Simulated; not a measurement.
# AgH$_{16}$O$_{8}$F: molecular dynamics (part 1 of 2)

System: AgH$_{16}$O$_{8}$F (disordered cell, 26 atoms in the cell).
Method: DFT PBE-D3(BJ), scalar-relativistic, plane waves, PAW, no spin polarisation.

It belongs to a series of runs on one base structure; here: dynamics from the start. Figures and captions count atoms from 1; the log counts them from 0 in places.

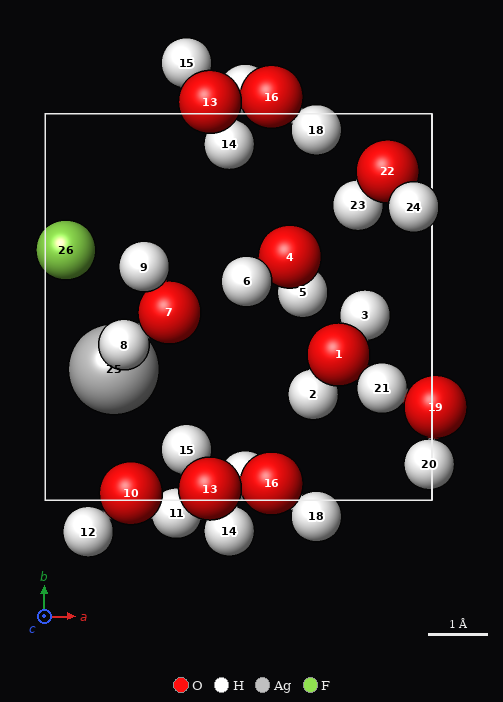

Fig. 1: The structure as given in the input (spheres-only view of the cell of the calculation, along the c axis; atoms are numbered from 1 in the order of the input).

## Results in brief

| quantity | value |
| --- | --- |
| outcome | finished |
| mean temperature over the second half | 745 K |
| trajectory | 300 steps, 150 fs |
| ensemble | nvt_langevin |
| temperature in the input | 700.0 K |
| time step | 0.5 fs |
| electrons treated | 90 |
| potential energy (free energy of the electrons) (last step) | −13194.2251 eV |
| Fermi energy (last step) | 0.608 eV |
| largest force (length of the vector) (last step) | 4.035 eV/Å |
| hardware | 1 thread of AMD EPYC (Zen 4), 16 GiB of memory available, shared host |
| wall time | 4.8 min |
| peak memory | 0.45 GiB |

## Remarks

The k-point mesh is coarse for a cell of this size, so the results may not be converged. So short a trajectory is not equilibrated. The logged temperature at the start can lie below the typed one, since it is counted over all degrees of freedom.

## Input
```yaml
crystal:
  lattice:
    - [6.573138, 0.0, 0.0]
    - [0.0, 6.573138, 0.0]
    - [0.0, 0.0, 6.573138]
  atoms:
    - { symbol: O, position: [0.75813792, 0.37713383, 0.35333399] }
    - { symbol: H, position: [0.69266831, 0.27409223, 0.26480408] }
    - { symbol: H, position: [0.82666586, 0.47851447, 0.26728111] }
    - { symbol: O, position: [0.63222027, 0.63006369, 0.66981517] }
    - { symbol: H, position: [0.66544677, 0.53785615, 0.55526015] }
    - { symbol: H, position: [0.52041954, 0.56588718, 0.74735589] }
    - { symbol: O, position: [0.32088035, 0.48581973, 0.91836086] }
    - { symbol: H, position: [0.20331132, 0.4025594, 0.8705741] }
    - { symbol: H, position: [0.25541815, 0.6044811, 0.97959476] }
    - { symbol: O, position: [0.22125044, 1.01841082, 0.37610532] }
    - { symbol: H, position: [0.33923673, 0.9666612, 0.29598216] }
    - { symbol: H, position: [0.11064746, 0.91872093, 0.35253019] }
    - { symbol: O, position: [0.42567682, 0.03040797, 0.77909631] }
    - { symbol: H, position: [0.47551832, -0.07900792, 0.69146816] }
    - { symbol: H, position: [0.36500951, 0.13100325, 0.68606825] }
    - { symbol: O, position: [0.58504517, 1.04347252, 0.15261077] }
    - { symbol: H, position: [0.51699441, 1.06274116, 0.01869647] }
    - { symbol: H, position: [0.70091731, 0.95819237, 0.1048505] }
    - { symbol: O, position: [1.00912971, 0.24161737, 0.82548351] }
    - { symbol: H, position: [0.99276158, 0.09314443, 0.85195523] }
    - { symbol: H, position: [0.87088034, 0.29023783, 0.80046944] }
    - { symbol: O, position: [0.88516642, 0.85063941, 0.92369824] }
    - { symbol: H, position: [0.80839208, 0.76314621, 0.8276135] }
    - { symbol: H, position: [0.9525103, 0.75861812, 1.02335653] }
    - { symbol: Ag, position: [0.17706039, 0.33889427, 0.28170274] }
    - { symbol: F, position: [0.05295811, 0.6473319, 0.21654918] }
basis:
  ecutwfc: 420.0
kpoints:
  mp_grid: { grid: [1, 1, 1] }
hamiltonian:
  xc: pbe
  dispersion: d3bj
scf:
  occupations: { method: fermi_dirac, width: 0.05 }
  lower_state_search: "off"
md:
  timestep: 0.5
  n_steps: 300
  ensemble: nvt_langevin
  temperature: 700.0
  initial_velocities: maxwell_boltzmann
  seed: 501551
  friction: 0.02
  masses: [{ species: H, mass: 2.014 }]
```

Launched with:
```bash
dft run input.yaml --threads 1 --pin off --max-ram 3072MiB --backend cpu --events-out ev --progress --plain --runs-dir out
```

## Log
```
Warning: md: disabling space-group detection — thermal motion breaks the input geometry's symmetry, so no spatial operation reduces the k-mesh or symmetrises the density; time reversal is kept, so that k and −k are solved as one point where they differ and the mesh holds both, and exact exchange and, on two spinor components, a DFT+U term hold to it where the run has them: on two components no moment then forms, and a state that bears one, which a typed moment (crystal.atoms[].spin; refused beside efield: under a hybrid functional) reaches, can lie lower, under hf by electronvolts; crystal.symmetry.detect: false (a key that needs symmetry detection or time reversal refuses this as the deck is read) with time_reversal: false beside it drops time reversal too
Engine: dft, x86_64-unknown-linux-gnu
Pseudopotentials: kind: paw
Pseudopotential: O, paw, valence charge 6, recommended cutoff 420 eV (normal), O.paw
Pseudopotential: H, paw, valence charge 1, recommended cutoff 420 eV (normal), H.paw
Pseudopotential: Ag, paw, valence charge 19, recommended cutoff 420 eV (normal), Ag.paw
Pseudopotential: F, paw, valence charge 7, recommended cutoff 420 eV (normal), F.paw
Functional definition: PBE
  parameter kappa = 0.804
  parameter beta = 0.06672455060314922
  exchange = pbe_x(kappa = kappa, mu = beta*pi^2/3)
  correlation = pbe_c(beta = beta)
Crystal: 26 atoms, lattice volume = 284.000 Å³
Basis set: ecut = 420 eV, 5497 PW (Γ), exchange–correlation on 90×90×90 points (8 copies of the dense FFT grid, shifted against one another)
Bands: 71, of which v1, the nominal top of the filled ones, is band 45 counted from 1 (44 counted from 0)
Symmetry: 1 space group operations
k-points: 1
Non-local potential: O, projectors of the file, l = 0: 2, l = 1: 2, l = 2: 1
Non-local potential: H, projectors of the file, l = 0: 2, l = 1: 1
Non-local potential: Ag, projectors of the file, l = 0: 3, l = 1: 2, l = 2: 2, l = 3: 1
Non-local potential: F, projectors of the file, l = 0: 2, l = 1: 2, l = 2: 1
PAW form: soft (Blöchl's): semilocal exchange-correlation on the pseudo side does not see the compensation charge
PAW one-centre angular grid: O, 110 points (default); XC on 64 Gauss nodes
PAW one-centre angular grid: H, 110 points (default); XC on 64 Gauss nodes
PAW one-centre angular grid: Ag, 590 points (default); XC on 64 Gauss nodes
PAW one-centre angular grid: F, 110 points (default); XC on 64 Gauss nodes
Initial density: superposition of atomic densities (neutral atoms: chi_scale 0, normalization atom), corrected by the library's trained network
Initial wavefunctions: pseudopotential atomic-orbital guess
Functional: x = pbe(κ = 0.804, μ = 0.2195149727645171), c = pbe(β = 0.06672455060314922)
SCF iter   1: F=—  HF=-13196.196490 eV  |F-HF|=—  |Δ(HF+E_count)|=         —  Δρ=3.10e-3  dr2=2.87e-2  ethr=1.77e-3  ⟨swp⟩=6.0  Hψ=307  notcnv=0  defer=10
preconditioner: auto → Resta (q_TF=auto, 2.253 Å⁻¹)  ε∞=2.5  [insulator: Δε(μ)=3.085 eV  Ē_g=16.558 eV  σ=0.050 eV  W_gap=1.00  n_scr=56 (ndim 8)  ℏωp=20.0 eV  f_vac=0.290  D(μ)=0.00/eV (n_scr^D=0)  ε∞_Penn≈2.5]
SCF iter   2: F=—  HF=-13196.185655 eV  |F-HF|=—  |Δ(HF+E_count)|=   1.08e-2  Δρ=1.55e-3  dr2=5.08e-3  ethr=3.19e-5  ⟨swp⟩=3.0  Hψ=130  notcnv=0  defer=19
SCF iter   3: F=—  HF=-13196.182183 eV  |F-HF|=—  |Δ(HF+E_count)|=   3.47e-3  Δρ=6.40e-4  dr2=1.50e-3  ethr=5.64e-6  ⟨swp⟩=2.0  Hψ=77  notcnv=0  defer=19
SCF iter   4: F=—  HF=-13196.181654 eV  |F-HF|=—  |Δ(HF+E_count)|=   5.29e-4  Δρ=3.06e-4  dr2=2.20e-4  ethr=1.67e-6  ⟨swp⟩=2.0  Hψ=93  notcnv=0  defer=19
SCF iter   5: F=—  HF=-13196.181644 eV  |F-HF|=—  |Δ(HF+E_count)|=   1.02e-5  Δρ=1.35e-4  dr2=4.18e-5  ethr=2.45e-7  ⟨swp⟩=2.0  Hψ=93  notcnv=0  defer=19
SCF iter   6: F=—  HF=-13196.181587 eV  |F-HF|=—  |Δ(HF+E_count)|=   5.65e-5  Δρ=3.23e-5  dr2=2.96e-6  ethr=4.64e-8  ⟨swp⟩=2.0  Hψ=93  notcnv=0  defer=19
SCF iter   7: F=—  HF=-13196.181610 eV  |F-HF|=—  |Δ(HF+E_count)|=   2.30e-5  Δρ=1.48e-5  dr2=4.80e-7  ethr=3.29e-9  ⟨swp⟩=2.0  Hψ=92  notcnv=0  defer=19
SCF iter   8: F=—  HF=-13196.181610 eV  |F-HF|=—  |Δ(HF+E_count)|=   1.15e-7  Δρ=4.27e-6  dr2=4.53e-8  ethr=5.34e-10  ⟨swp⟩=2.0  Hψ=92  notcnv=0  defer=19
SCF iter   9: F=-13196.181610 eV  HF=-13196.181610 eV  |F-HF|=1.53e-9  |Δ(HF+E_count)|=   3.71e-8  Δρ=1.27e-6  dr2=4.25e-9  ethr=2.89e-11  ⟨swp⟩=5.0  Hψ=198  notcnv=0
SCF 1 converged in 9 iterations: F = -13196.181610 eV  dr2 = 4.25e-9
  greatest PAW one-centre occupation: 1.000 electrons in one spin orbital (limit 2), on the Ag atom at site 24 (counted from 0), in its partial waves of l = 0
md step     0: t =     0.00 fs  T =   673.1 K  F+E_penalty+E_count = -13196.18161041 eV  E_kin = 2.262050 eV  (9 SCF iters)
Initial density: handed on by an earlier stage of this run
Initial wavefunctions: those handed on with the density
iter 1 solved again at ethr=1.07e-5 eV; its pass at ethr=3.10e-3 eV (dr2=9.67e-3 eV) is discarded
SCF iter   1: F=—  HF=-13196.147065 eV  |F-HF|=—  |Δ(HF+E_count)|=         —  Δρ=2.87e-3  dr2=1.09e-2  ethr=1.07e-5  ⟨swp⟩=4.0  Hψ=320  notcnv=0
preconditioner: auto → Resta (q_TF=auto, 2.253 Å⁻¹)  ε∞=2.4  [insulator: Δε(μ)=3.167 eV  Ē_g=16.593 eV  σ=0.050 eV  W_gap=1.00  n_scr=56 (ndim 8)  ℏωp=20.0 eV  f_vac=0.295  D(μ)=0.00/eV (n_scr^D=0)  ε∞_Penn≈2.4]
SCF iter   2: F=—  HF=-13196.145303 eV  |F-HF|=—  |Δ(HF+E_count)|=   1.76e-3  Δρ=1.28e-3  dr2=1.74e-3  ethr=1.07e-5  ⟨swp⟩=2.0  Hψ=109  notcnv=0
SCF iter   3: F=—  HF=-13196.145295 eV  |F-HF|=—  |Δ(HF+E_count)|=   7.78e-6  Δρ=5.32e-4  dr2=3.67e-4  ethr=1.93e-6  ⟨swp⟩=2.0  Hψ=89  notcnv=0
SCF iter   4: F=—  HF=-13196.145322 eV  |F-HF|=—  |Δ(HF+E_count)|=   2.70e-5  Δρ=8.55e-5  dr2=2.36e-5  ethr=4.07e-7  ⟨swp⟩=3.0  Hψ=121  notcnv=0
SCF iter   5: F=—  HF=-13196.145182 eV  |F-HF|=—  |Δ(HF+E_count)|=   1.39e-4  Δρ=6.40e-5  dr2=8.94e-6  ethr=2.62e-8  ⟨swp⟩=2.0  Hψ=110  notcnv=0
SCF iter   6: F=—  HF=-13196.145181 eV  |F-HF|=—  |Δ(HF+E_count)|=   1.15e-6  Δρ=1.38e-5  dr2=4.32e-7  ethr=9.94e-9  ⟨swp⟩=2.0  Hψ=109  notcnv=0
SCF iter   7: F=—  HF=-13196.145182 eV  |F-HF|=—  |Δ(HF+E_count)|=   3.18e-7  Δρ=9.96e-6  dr2=1.86e-7  ethr=4.81e-10  ⟨swp⟩=2.0  Hψ=112  notcnv=0
SCF iter   8: F=-13196.145182 eV  HF=-13196.145182 eV  |F-HF|=5.70e-9  |Δ(HF+E_count)|=   3.31e-8  Δρ=1.73e-6  dr2=5.77e-9  ethr=2.89e-11  ⟨swp⟩=3.0  Hψ=256  notcnv=0
SCF 2 converged in 8 iterations: F = -13196.145182 eV  dr2 = 5.77e-9
md step     1: t =     0.50 fs  T =   633.5 K  F+E_penalty+E_count = -13196.14518155 eV  E_kin = 2.129030 eV  (8 SCF iters)
[... from here on the SCF iterations and repeated set-up lines of each step are left out, up to the last step ...]
md step     2: t =     1.00 fs  T =   628.8 K  F+E_penalty+E_count = -13196.03962626 eV  E_kin = 2.113298 eV  (8 SCF iters)
md step     3: t =     1.50 fs  T =   588.4 K  F+E_penalty+E_count = -13195.87667082 eV  E_kin = 1.977474 eV  (8 SCF iters)
md step     4: t =     2.00 fs  T =   558.7 K  F+E_penalty+E_count = -13195.68221568 eV  E_kin = 1.877631 eV  (8 SCF iters)
md step     5: t =     2.50 fs  T =   488.0 K  F+E_penalty+E_count = -13195.50554334 eV  E_kin = 1.640069 eV  (6 SCF iters)
md step     6: t =     3.00 fs  T =   451.3 K  F+E_penalty+E_count = -13195.38285950 eV  E_kin = 1.516692 eV  (7 SCF iters)
md step     7: t =     3.50 fs  T =   424.9 K  F+E_penalty+E_count = -13195.32101034 eV  E_kin = 1.427887 eV  (6 SCF iters)
md step     8: t =     4.00 fs  T =   420.3 K  F+E_penalty+E_count = -13195.31656880 eV  E_kin = 1.412455 eV  (6 SCF iters)
md step     9: t =     4.50 fs  T =   436.2 K  F+E_penalty+E_count = -13195.34001470 eV  E_kin = 1.465970 eV  (6 SCF iters)
md step    10: t =     5.00 fs  T =   403.2 K  F+E_penalty+E_count = -13195.37004494 eV  E_kin = 1.355088 eV  (8 SCF iters)
md step    11: t =     5.50 fs  T =   423.1 K  F+E_penalty+E_count = -13195.40195257 eV  E_kin = 1.422035 eV  (6 SCF iters)
md step    12: t =     6.00 fs  T =   465.3 K  F+E_penalty+E_count = -13195.42542380 eV  E_kin = 1.563606 eV  (6 SCF iters)
md step    13: t =     6.50 fs  T =   467.1 K  F+E_penalty+E_count = -13195.42950324 eV  E_kin = 1.569730 eV  (6 SCF iters)
md step    14: t =     7.00 fs  T =   451.3 K  F+E_penalty+E_count = -13195.40500050 eV  E_kin = 1.516744 eV  (6 SCF iters)
md step    15: t =     7.50 fs  T =   443.0 K  F+E_penalty+E_count = -13195.35134917 eV  E_kin = 1.488864 eV  (6 SCF iters)
md step    16: t =     8.00 fs  T =   440.0 K  F+E_penalty+E_count = -13195.27192086 eV  E_kin = 1.478866 eV  (6 SCF iters)
md step    17: t =     8.50 fs  T =   433.7 K  F+E_penalty+E_count = -13195.17070840 eV  E_kin = 1.457617 eV  (6 SCF iters)
md step    18: t =     9.00 fs  T =   424.8 K  F+E_penalty+E_count = -13195.06986824 eV  E_kin = 1.427773 eV  (6 SCF iters)
md step    19: t =     9.50 fs  T =   398.4 K  F+E_penalty+E_count = -13194.99927865 eV  E_kin = 1.339041 eV  (7 SCF iters)
md step    20: t =    10.00 fs  T =   418.2 K  F+E_penalty+E_count = -13194.97410066 eV  E_kin = 1.405418 eV  (8 SCF iters)
md step    21: t =    10.50 fs  T =   424.7 K  F+E_penalty+E_count = -13194.99718936 eV  E_kin = 1.427205 eV  (6 SCF iters)
md step    22: t =    11.00 fs  T =   450.0 K  F+E_penalty+E_count = -13195.06643522 eV  E_kin = 1.512463 eV  (6 SCF iters)
md step    23: t =    11.50 fs  T =   487.3 K  F+E_penalty+E_count = -13195.17635649 eV  E_kin = 1.637790 eV  (6 SCF iters)
md step    24: t =    12.00 fs  T =   545.3 K  F+E_penalty+E_count = -13195.30641892 eV  E_kin = 1.832530 eV  (6 SCF iters)
md step    25: t =    12.50 fs  T =   578.5 K  F+E_penalty+E_count = -13195.42968452 eV  E_kin = 1.944096 eV  (6 SCF iters)
md step    26: t =    13.00 fs  T =   609.5 K  F+E_penalty+E_count = -13195.52294507 eV  E_kin = 2.048235 eV  (6 SCF iters)
md step    27: t =    13.50 fs  T =   635.7 K  F+E_penalty+E_count = -13195.55592180 eV  E_kin = 2.136581 eV  (6 SCF iters)
md step    28: t =    14.00 fs  T =   628.6 K  F+E_penalty+E_count = -13195.51558965 eV  E_kin = 2.112523 eV  (6 SCF iters)
md step    29: t =    14.50 fs  T =   590.1 K  F+E_penalty+E_count = -13195.40770146 eV  E_kin = 1.983350 eV  (6 SCF iters)
md step    30: t =    15.00 fs  T =   561.3 K  F+E_penalty+E_count = -13195.24178873 eV  E_kin = 1.886477 eV  (8 SCF iters)
md step    31: t =    15.50 fs  T =   526.6 K  F+E_penalty+E_count = -13195.04050992 eV  E_kin = 1.769760 eV  (6 SCF iters)
md step    32: t =    16.00 fs  T =   518.5 K  F+E_penalty+E_count = -13194.83293543 eV  E_kin = 1.742506 eV  (6 SCF iters)
md step    33: t =    16.50 fs  T =   463.0 K  F+E_penalty+E_count = -13194.67860295 eV  E_kin = 1.556125 eV  (6 SCF iters)
md step    34: t =    17.00 fs  T =   417.3 K  F+E_penalty+E_count = -13194.62397032 eV  E_kin = 1.402541 eV  (6 SCF iters)
md step    35: t =    17.50 fs  T =   449.8 K  F+E_penalty+E_count = -13194.65998031 eV  E_kin = 1.511607 eV  (6 SCF iters)
md step    36: t =    18.00 fs  T =   451.1 K  F+E_penalty+E_count = -13194.75869328 eV  E_kin = 1.515928 eV  (6 SCF iters)
md step    37: t =    18.50 fs  T =   469.2 K  F+E_penalty+E_count = -13194.88641169 eV  E_kin = 1.576805 eV  (6 SCF iters)
md step    38: t =    19.00 fs  T =   504.3 K  F+E_penalty+E_count = -13195.01221673 eV  E_kin = 1.694672 eV  (6 SCF iters)
md step    39: t =    19.50 fs  T =   543.8 K  F+E_penalty+E_count = -13195.11086085 eV  E_kin = 1.827461 eV  (6 SCF iters)
md step    40: t =    20.00 fs  T =   552.5 K  F+E_penalty+E_count = -13195.15755606 eV  E_kin = 1.856895 eV  (8 SCF iters)
md step    41: t =    20.50 fs  T =   589.3 K  F+E_penalty+E_count = -13195.14885996 eV  E_kin = 1.980505 eV  (6 SCF iters)
md step    42: t =    21.00 fs  T =   574.7 K  F+E_penalty+E_count = -13195.09279358 eV  E_kin = 1.931571 eV  (6 SCF iters)
md step    43: t =    21.50 fs  T =   544.4 K  F+E_penalty+E_count = -13195.00245906 eV  E_kin = 1.829437 eV  (6 SCF iters)
md step    44: t =    22.00 fs  T =   512.3 K  F+E_penalty+E_count = -13194.89427777 eV  E_kin = 1.721798 eV  (6 SCF iters)
md step    45: t =    22.50 fs  T =   494.3 K  F+E_penalty+E_count = -13194.77914610 eV  E_kin = 1.661274 eV  (6 SCF iters)
md step    46: t =    23.00 fs  T =   465.1 K  F+E_penalty+E_count = -13194.67894321 eV  E_kin = 1.562943 eV  (6 SCF iters)
md step    47: t =    23.50 fs  T =   471.9 K  F+E_penalty+E_count = -13194.62023284 eV  E_kin = 1.585990 eV  (6 SCF iters)
md step    48: t =    24.00 fs  T =   481.3 K  F+E_penalty+E_count = -13194.61690345 eV  E_kin = 1.617422 eV  (6 SCF iters)
md step    49: t =    24.50 fs  T =   504.3 K  F+E_penalty+E_count = -13194.68021924 eV  E_kin = 1.694814 eV  (6 SCF iters)
md step    50: t =    25.00 fs  T =   521.4 K  F+E_penalty+E_count = -13194.79947691 eV  E_kin = 1.752356 eV  (8 SCF iters)
md step    51: t =    25.50 fs  T =   514.1 K  F+E_penalty+E_count = -13194.94407196 eV  E_kin = 1.727731 eV  (6 SCF iters)
md step    52: t =    26.00 fs  T =   571.1 K  F+E_penalty+E_count = -13195.08215331 eV  E_kin = 1.919187 eV  (6 SCF iters)
md step    53: t =    26.50 fs  T =   576.3 K  F+E_penalty+E_count = -13195.17936117 eV  E_kin = 1.936852 eV  (6 SCF iters)
md step    54: t =    27.00 fs  T =   619.8 K  F+E_penalty+E_count = -13195.21127362 eV  E_kin = 2.082890 eV  (6 SCF iters)
md step    55: t =    27.50 fs  T =   572.8 K  F+E_penalty+E_count = -13195.17275550 eV  E_kin = 1.925098 eV  (6 SCF iters)
md step    56: t =    28.00 fs  T =   563.6 K  F+E_penalty+E_count = -13195.07907181 eV  E_kin = 1.893984 eV  (6 SCF iters)
md step    57: t =    28.50 fs  T =   542.0 K  F+E_penalty+E_count = -13194.94164861 eV  E_kin = 1.821410 eV  (6 SCF iters)
md step    58: t =    29.00 fs  T =   502.1 K  F+E_penalty+E_count = -13194.79746163 eV  E_kin = 1.687323 eV  (6 SCF iters)
md step    59: t =    29.50 fs  T =   454.3 K  F+E_penalty+E_count = -13194.69151185 eV  E_kin = 1.526833 eV  (7 SCF iters)
md step    60: t =    30.00 fs  T =   464.1 K  F+E_penalty+E_count = -13194.64697419 eV  E_kin = 1.559732 eV  (8 SCF iters)
md step    61: t =    30.50 fs  T =   493.2 K  F+E_penalty+E_count = -13194.65864494 eV  E_kin = 1.657460 eV  (6 SCF iters)
md step    62: t =    31.00 fs  T =   511.9 K  F+E_penalty+E_count = -13194.69984554 eV  E_kin = 1.720451 eV  (6 SCF iters)
md step    63: t =    31.50 fs  T =   540.7 K  F+E_penalty+E_count = -13194.75246150 eV  E_kin = 1.817007 eV  (6 SCF iters)
md step    64: t =    32.00 fs  T =   592.2 K  F+E_penalty+E_count = -13194.79099997 eV  E_kin = 1.990223 eV  (6 SCF iters)
md step    65: t =    32.50 fs  T =   599.3 K  F+E_penalty+E_count = -13194.80126621 eV  E_kin = 2.014090 eV  (6 SCF iters)
md step    66: t =    33.00 fs  T =   613.3 K  F+E_penalty+E_count = -13194.78406116 eV  E_kin = 2.061031 eV  (6 SCF iters)
md step    67: t =    33.50 fs  T =   586.9 K  F+E_penalty+E_count = -13194.73971594 eV  E_kin = 1.972557 eV  (6 SCF iters)
md step    68: t =    34.00 fs  T =   569.6 K  F+E_penalty+E_count = -13194.67203113 eV  E_kin = 1.914126 eV  (6 SCF iters)
md step    69: t =    34.50 fs  T =   529.9 K  F+E_penalty+E_count = -13194.59663540 eV  E_kin = 1.780947 eV  (6 SCF iters)
md step    70: t =    35.00 fs  T =   514.7 K  F+E_penalty+E_count = -13194.53506142 eV  E_kin = 1.729628 eV  (8 SCF iters)
md step    71: t =    35.50 fs  T =   473.6 K  F+E_penalty+E_count = -13194.48736090 eV  E_kin = 1.591696 eV  (6 SCF iters)
md step    72: t =    36.00 fs  T =   478.9 K  F+E_penalty+E_count = -13194.46830562 eV  E_kin = 1.609332 eV  (6 SCF iters)
md step    73: t =    36.50 fs  T =   498.7 K  F+E_penalty+E_count = -13194.48377443 eV  E_kin = 1.676084 eV  (6 SCF iters)
md step    74: t =    37.00 fs  T =   530.6 K  F+E_penalty+E_count = -13194.53222366 eV  E_kin = 1.783325 eV  (6 SCF iters)
md step    75: t =    37.50 fs  T =   510.8 K  F+E_penalty+E_count = -13194.60804279 eV  E_kin = 1.716765 eV  (6 SCF iters)
md step    76: t =    38.00 fs  T =   521.7 K  F+E_penalty+E_count = -13194.69224412 eV  E_kin = 1.753398 eV  (6 SCF iters)
md step    77: t =    38.50 fs  T =   563.0 K  F+E_penalty+E_count = -13194.77040748 eV  E_kin = 1.892003 eV  (6 SCF iters)
automatic band count: iteration 1 solves 52 bands in place of 71: the levels show a gap, and the empty bands left out lie too high to hold charge; the band table lists the bands solved (type scf.n_extra_bands for more)
pre
[...]
SCF iter   4: F=—  HF=-13194.225045 eV  |F-HF|=—  |Δ(HF+E_count)|=   9.88e-5  Δρ=6.90e-5  dr2=1.52e-5  ethr=3.85e-7  ⟨swp⟩=2.0  Hψ=103  notcnv=0
SCF iter   5: F=—  HF=-13194.225060 eV  |F-HF|=—  |Δ(HF+E_count)|=   1.52e-5  Δρ=4.80e-5  dr2=5.41e-6  ethr=1.69e-8  ⟨swp⟩=2.0  Hψ=103  notcnv=0
SCF iter   6: F=—  HF=-13194.225060 eV  |F-HF|=—  |Δ(HF+E_count)|=   6.44e-7  Δρ=1.36e-5  dr2=4.52e-7  ethr=6.02e-9  ⟨swp⟩=2.0  Hψ=101  notcnv=0
SCF iter   7: F=—  HF=-13194.225060 eV  |F-HF|=—  |Δ(HF+E_count)|=   6.03e-8  Δρ=6.14e-6  dr2=7.72e-8  ethr=5.02e-10  ⟨swp⟩=2.0  Hψ=112  notcnv=0
SCF iter   8: F=-13194.225060 eV  HF=-13194.225060 eV  |F-HF|=2.80e-9  |Δ(HF+E_count)|=   1.42e-8  Δρ=1.71e-6  dr2=6.68e-9  ethr=2.89e-11  ⟨swp⟩=5.0  Hψ=201  notcnv=0
SCF 301 converged in 8 iterations: F = -13194.225060 eV  dr2 = 6.68e-9
md step   300: t =   150.00 fs  T =   759.5 K  F+E_penalty+E_count = -13194.22505983 eV  E_kin = 2.552415 eV  (8 SCF iters)
```
